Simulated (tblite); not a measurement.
## Saddle-point search, with input and output: CH$_{7}$GeN$_{2}$ (charge −1)

CH$_{7}$GeN$_{2}$, charge −1, computed with GFN2-xTB saddle search (eigenvector following) and harmonic vibrations, gas phase (tblite 0.8.0).

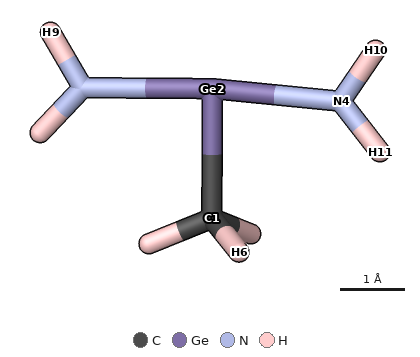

*The structure as given in the input (stick view, seen at a tilt; atoms are numbered from 1 in the order of the input). Sticks mark near contacts.*

Bond lengths as drawn: C–Ge 2.08 Å, C–H 1.09 Å, Ge–N 2.10 to 2.11 Å and H–N 1.02 Å.

## Key numbers

```csv
quantity,value
outcome,converged
total energy,−370.6436 eV
point group,Cs
hardware,"1 CPU thread, shared host"
wall time,3 s
peak memory,0.19 GiB
```

## Input file
```
{"job": {"xc": "GFN2-xTB", "basis": "xTB", "kind": "saddle"}, "charge": -1, "multiplicity": 1}
C     -0.858476    -0.807088     0.045876
Ge     0.650552     0.616002    -0.053449
N     -0.828386     2.105053     0.118800
N      1.990851    -0.991978    -0.187141
H     -1.837122    -0.378657     0.258877
H     -0.651740    -1.559154     0.809320
H     -0.931833    -1.337351    -0.905950
H     -1.841948     2.097879     0.207535
H     -0.558555     3.086019     0.113812
H      2.992519    -0.829400    -0.255292
H      1.874139    -2.001326    -0.152388
```

The first line tells a small driver script what to run in tblite; the rest is the geometry in Å.

Command:
```bash
OMP_NUM_THREADS=1 python <driver script> task.json out
```

## What the program printed
```
step      E/eV     max force
  0    -370.64262   0.0336
  1    -370.64276   0.1367
  2    -370.64341   0.0301
  3    -370.64347   0.0106
  4    -370.64331   0.0749
  5    -370.64351   0.0126
  6    -370.64356   0.0126
  7    -370.64355   0.0297
  8    -370.64358   0.0045
lowest wavenumbers (cm-1): -132.6 50.9 163.5 225.4 265.3 321.0
```

## Trajectory as extended XYZ (Å, eV, eV/Å), 9 frames, from step=0 to step=8
```
11
Properties=species:S:1:pos:R:3:forces:R:3 step=0 energy=-370.64262
C    -0.8585   -0.8071    0.0459    0.0020   0.0000  -0.0090
Ge    0.6506    0.6160   -0.0534    0.0020   0.0020  -0.0060
N    -0.8284    2.1051    0.1188   -0.0060   0.0060   0.0010
N     1.9909   -0.9920   -0.1871    0.0100  -0.0020   0.0320
H    -1.8371   -0.3787    0.2589    0.0060   0.0040  -0.0040
H    -0.6517   -1.5592    0.8093    0.0110   0.0100  -0.0020
H    -0.9318   -1.3374   -0.9059   -0.0110  -0.0130  -0.0010
H    -1.8419    2.0979    0.2075   -0.0070   0.0070   0.0090
H    -0.5586    3.0860    0.1138   -0.0120   0.0100   0.0000
H     2.9925   -0.8294   -0.2553    0.0030  -0.0130  -0.0070
H     1.8741   -2.0013   -0.1524    0.0020  -0.0120  -0.0140
11
Properties=species:S:1:pos:R:3:forces:R:3 step=1 energy=-370.64276
C    -0.8517   -0.8053    0.0453   -0.0510  -0.0770  -0.0080
Ge    0.6545    0.6209   -0.0401    0.0010   0.0000  -0.0020
N    -0.8306    2.1105    0.1302   -0.0010   0.0030   0.0000
N     1.9890   -0.9918   -0.1913    0.0060  -0.0400   0.0040
H    -1.8458   -0.3706    0.1733    0.0970  -0.0610  -0.0130
H    -0.6813   -1.5014    0.8741   -0.0350   0.0750  -0.1000
H    -0.8652   -1.4041   -0.8728   -0.0140   0.0640   0.1200
H    -1.8446    2.0950    0.2163    0.0010   0.0010   0.0010
H    -0.5698    3.0942    0.1349   -0.0030  -0.0020   0.0000
H     2.9929   -0.8471   -0.2698   -0.0060  -0.0020   0.0000
H     1.8526   -2.0004   -0.2000    0.0060   0.0400  -0.0010
11
Properties=species:S:1:pos:R:3:forces:R:3 step=2 energy=-370.64341
C    -0.8522   -0.8041    0.0445    0.0090   0.0130   0.0010
Ge    0.6557    0.6201   -0.0432   -0.0020   0.0010   0.0000
N    -0.8312    2.1092    0.1191   -0.0020   0.0030   0.0000
N     1.9932   -0.9930   -0.1719    0.0080  -0.0290  -0.0010
H    -1.8315   -0.3750    0.2489   -0.0170   0.0110   0.0030
H    -0.6464   -1.5457    0.8173    0.0070  -0.0130   0.0160
H    -0.9220   -1.3461   -0.9003    0.0020  -0.0110  -0.0200
H    -1.8450    2.0905    0.2064    0.0020   0.0000   0.0000
H    -0.5746    3.0940    0.1136   -0.0010  -0.0030   0.0000
H     2.9965   -0.8482   -0.2577   -0.0090   0.0010   0.0010
H     1.8576   -2.0015   -0.1768    0.0020   0.0270   0.0000
11
Properties=species:S:1:pos:R:3:forces:R:3 step=3 energy=-370.64347
C    -0.8517   -0.8040    0.0449    0.0020   0.0030   0.0000
Ge    0.6560    0.6204   -0.0412    0.0000  -0.0010   0.0000
N    -0.8312    2.1095    0.1211    0.0000  -0.0010   0.0000
N     1.9927   -0.9934   -0.1753   -0.0030   0.0100   0.0020
H    -1.8336   -0.3738    0.2362   -0.0050   0.0030   0.0000
H    -0.6519   -1.5380    0.8272    0.0010  -0.0030   0.0050
H    -0.9116   -1.3556   -0.8957    0.0010  -0.0030  -0.0050
H    -1.8450    2.0902    0.2073    0.0000   0.0000   0.0000
H    -0.5751    3.0944    0.1170    0.0010   0.0010   0.0000
H     2.9959   -0.8492   -0.2599    0.0030   0.0000  -0.0010
H     1.8555   -2.0007   -0.1814   -0.0010  -0.0090  -0.0010
11
Properties=species:S:1:pos:R:3:forces:R:3 step=4 energy=-370.64331
C    -0.8520   -0.8058    0.0450   -0.0300  -0.0410  -0.0030
Ge    0.6545    0.6202   -0.0401    0.0020   0.0020   0.0010
N    -0.8310    2.1104    0.1289    0.0010  -0.0010   0.0000
N     1.9910   -0.9917   -0.1838    0.0010  -0.0210  -0.0080
H    -1.8439   -0.3710    0.1771    0.0560  -0.0350  -0.0080
H    -0.6807   -1.5027    0.8705   -0.0190   0.0420  -0.0560
H    -0.8703   -1.4020   -0.8724   -0.0060   0.0350   0.0660
H    -1.8447    2.0955    0.2166   -0.0030  -0.0010   0.0000
H    -0.5701    3.0941    0.1324    0.0000   0.0020   0.0010
H     2.9943   -0.8476   -0.2692   -0.0020   0.0010   0.0020
H     1.8528   -1.9993   -0.2049    0.0020   0.0160   0.0050
11
Properties=species:S:1:pos:R:3:forces:R:3 step=5 energy=-370.64351
C    -0.8521   -0.8047    0.0450    0.0050   0.0070   0.0000
Ge    0.6554    0.6200   -0.0406    0.0000   0.0000   0.0000
N    -0.8311    2.1096    0.1231    0.0000   0.0000   0.0000
N     1.9923   -0.9930   -0.1781    0.0000   0.0020   0.0000
H    -1.8363   -0.3734    0.2209   -0.0090   0.0060   0.0010
H    -0.6604   -1.5290    0.8381    0.0030  -0.0070   0.0090
H    -0.9015   -1.3675   -0.8891    0.0010  -0.0060  -0.0110
H    -1.8449    2.0922    0.2093    0.0000   0.0000   0.0000
H    -0.5730    3.0940    0.1211    0.0000   0.0010   0.0000
H     2.9954   -0.8477   -0.2625    0.0010   0.0000   0.0000
H     1.8562   -2.0006   -0.1872    0.0000  -0.0020   0.0000
11
Properties=species:S:1:pos:R:3:forces:R:3 step=6 energy=-370.64356
C    -0.8516   -0.8047    0.0453   -0.0050  -0.0070   0.0000
Ge    0.6555    0.6204   -0.0385    0.0000   0.0000   0.0000
N    -0.8309    2.1100    0.1271    0.0000   0.0000   0.0000
N     1.9912   -0.9928   -0.1844    0.0000   0.0000   0.0000
H    -1.8403   -0.3716    0.1928    0.0090  -0.0060  -0.0020
H    -0.6738   -1.5115    0.8584   -0.0040   0.0070  -0.0090
H    -0.8809   -1.3882   -0.8777   -0.0010   0.0060   0.0110
H    -1.8448    2.0926    0.2124    0.0000   0.0000   0.0000
H    -0.5726    3.0944    0.1288    0.0000   0.0000   0.0000
H     2.9946   -0.8485   -0.2671    0.0000   0.0000   0.0000
H     1.8537   -2.0001   -0.1972    0.0000   0.0000   0.0000
11
Properties=species:S:1:pos:R:3:forces:R:3 step=7 energy=-370.64355
C    -0.8513   -0.8049    0.0456   -0.0130  -0.0170   0.0000
Ge    0.6556    0.6206   -0.0369    0.0000   0.0000   0.0000
N    -0.8307    2.1103    0.1311    0.0000   0.0000   0.0000
N     1.9903   -0.9925   -0.1908    0.0000   0.0000   0.0000
H    -1.8437   -0.3702    0.1645    0.0230  -0.0150  -0.0030
H    -0.6883   -1.4934    0.8780   -0.0080   0.0170  -0.0230
H    -0.8610   -1.4089   -0.8650   -0.0030   0.0140   0.0260
H    -1.8447    2.0929    0.2156    0.0000   0.0000   0.0000
H    -0.5720    3.0945    0.1368    0.0000  -0.0010   0.0000
H     2.9940   -0.8488   -0.2714    0.0000   0.0000   0.0000
H     1.8518   -1.9997   -0.2073    0.0000   0.0010   0.0000
11
Properties=species:S:1:pos:R:3:forces:R:3 step=8 energy=-370.64358
C    -0.8515   -0.8048    0.0454   -0.0020  -0.0020   0.0000
Ge    0.6556    0.6204   -0.0379    0.0000   0.0000   0.0000
N    -0.8308    2.1101    0.1287    0.0000   0.0000   0.0000
N     1.9909   -0.9927   -0.1870    0.0000   0.0000   0.0000
H    -1.8414   -0.3711    0.1814    0.0030  -0.0020  -0.0010
H    -0.6800   -1.5040    0.8660   -0.0010   0.0020  -0.0030
H    -0.8731   -1.3964   -0.8722    0.0000   0.0020   0.0040
H    -1.8448    2.0926    0.2136    0.0000   0.0000   0.0000
H    -0.5724    3.0944    0.1320    0.0000   0.0000   0.0000
H     2.9944   -0.8485   -0.2688    0.0000   0.0000   0.0000
H     1.8531   -2.0000   -0.2013    0.0000   0.0000   0.0000
```

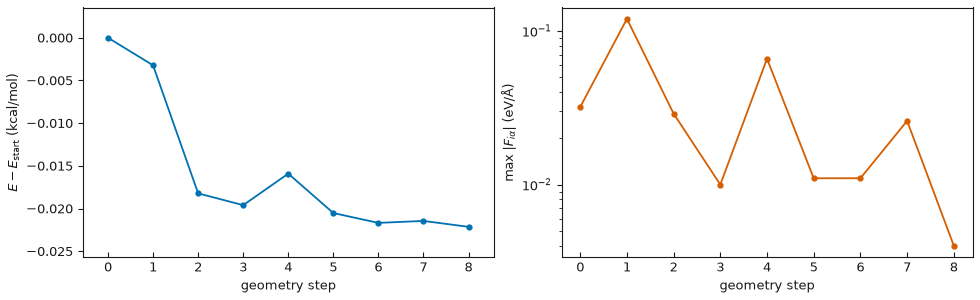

*Progress of the saddle-point search, step by step (steps are counted from 0).*

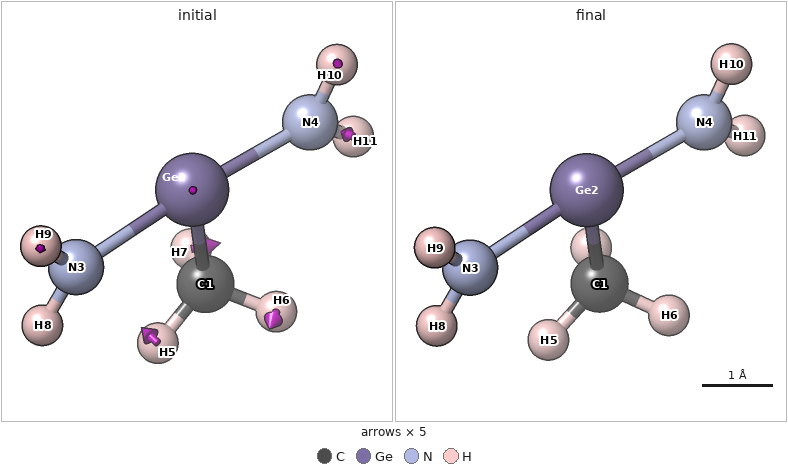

*Before (left) and after (right) the saddle-point search, at one scale (ball-and-stick view, seen at a tilt). The pink arrows give the displacements, magnified 5 times.*

The atom that moves furthest after the best rigid fit is H7 (0.090 Å). Largest moves by element: H 0.090 Å, Ge 0.017 Å, N 0.011 Å, C 0.007 Å. Among the contacts that change: Ge2–N3 2.106 → 2.111 Å. Over 8 geometry steps the energy falls by 0.02 kcal/mol. Largest force component: 0.032 eV/Å at the start, 0.004 eV/Å at the end. (Atoms are counted from 1 in the order of the input.)

Hardware used: one thread of Arm Neoverse V1. The machine was shared with other jobs.
